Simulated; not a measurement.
Consider MgCO2 (slab).

Input file:

```
crystal:
  lattice:
    - [3.2945171183, 0.0, 0.0]
    - [-1.6472585592, 2.8531355176, 0.0]
    - [0.0, 0.0, 18.85]
  atoms:
    - { symbol: Mg, position: [0.3333333333, 0.6666666667, 0.2122015915] }
    - { symbol: O, position: [0.6666666667, 0.3333333333, 0.2122015915] }
    - { symbol: O, position: [0.6666666667, 0.8333333333, 0.4084880637] }
    - { symbol: C, position: [0.6666666667, 0.8333333333, 0.4694960212] }
basis:
  ecutwfc: 420
kpoints:
  mp_grid: { grid: [9, 9, 1] }
hamiltonian:
  xc: pbe
  pseudopotentials: { kind: paw, paw: { folder: soft_1 } }
  dispersion: d3bj
scf:
  occupations: { method: gaussian, width: 0.05 }
output:
  forces: true
  eigenvalues: true
  write_density: true
  write_potential: true
  elf: true
  volumetric_format: npy
efield:
  axis: 3
  dipole_correction: true
  ramp_width: 0.04
```

Run with:

```sh
dft run input.yaml --threads 1 --pin off --max-ram 3072MiB --backend cpu --events-out ev --progress --plain --runs-dir out
```

A point of a scan over the structure, not its minimum; not relaxed (largest force 1.5 eV/Å); PAW files of the earlier set (soft_1).

These are results of DFT PBE+D3(BJ), scalar-relativistic, plane waves, PAW, not measurements.

Question: What will maps of the valence pseudo-density and electron localisation function show?

Answer: C–O (1.15 Å): ρ is about 4 e/Å³ halfway; the ELF peaks at about 0.85 between the atoms (inside overlapping PAW spheres, so only a guide): a multiple bond.

Question: Metal or insulator at this level of theory?

Answer: It is gapped, with a Kohn–Sham gap of 1.9 eV on the k-point mesh, an upper bound to the gap of this method.

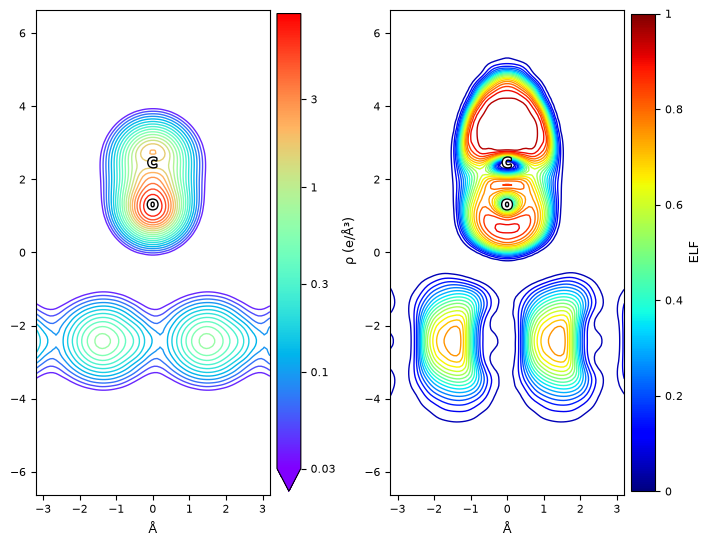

Computed valence pseudo-density and electron localisation function on the (110) plane of the calculation cell, a cut from vacuum to vacuum, in this order. Atoms just off the plane (Mg, 0.8 Å away and O, 0.8 Å away) can leave unmarked features too.

Core electrons are frozen (PAW), and the valence fields are smoothed inside the atomic spheres.

The PBE+D3(BJ) single point behind this (4 atoms in its input) took 11 s of wall time on one thread of Arm Neoverse V2, with a peak memory of 0.37 GiB. The host was shared, so the time is rough. The program was a development build.
